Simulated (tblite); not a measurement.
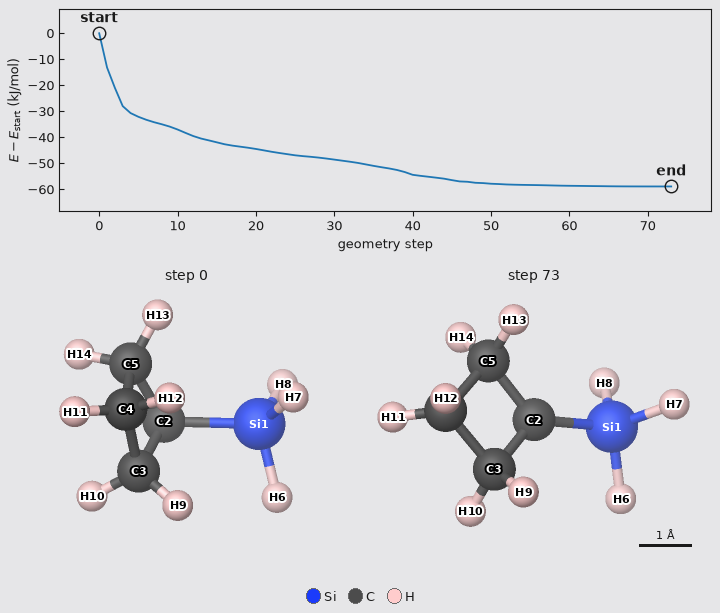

First and last geometry of a relaxation of C₄H₉Si (multiplicity 2), with the history of the run. Style: ball-and-stick. Shown at a tilt.

Method: GFN2-xTB geometry optimisation, gas phase (tblite). 

> Read the history and describe the run.

It converged. After 73 geometry steps the energy has fallen by 58.9 kJ/mol. The atom that moves furthest after the best rigid fit is H12 (1.41 Å). By element the largest moves are H 1.41 Å, C 0.77 Å, Si 0.36 Å. Among the contacts that change: C4–C5 1.500 → 1.538 Å, C4–H12 1.122 → 1.088 Å, C2–C3 1.527 → 1.496 Å, C3–C4 1.509 → 1.538 Å. Bond angles that change, for instance: Si1–C2–C3 109.5° → 134.0°, Si1–C2–C5 118.4° → 133.6°, H9–C3–H10 116.0° → 107.2°. Cost: 0.36 s on 1 thread of Arm Neoverse V1, with other jobs on the host.
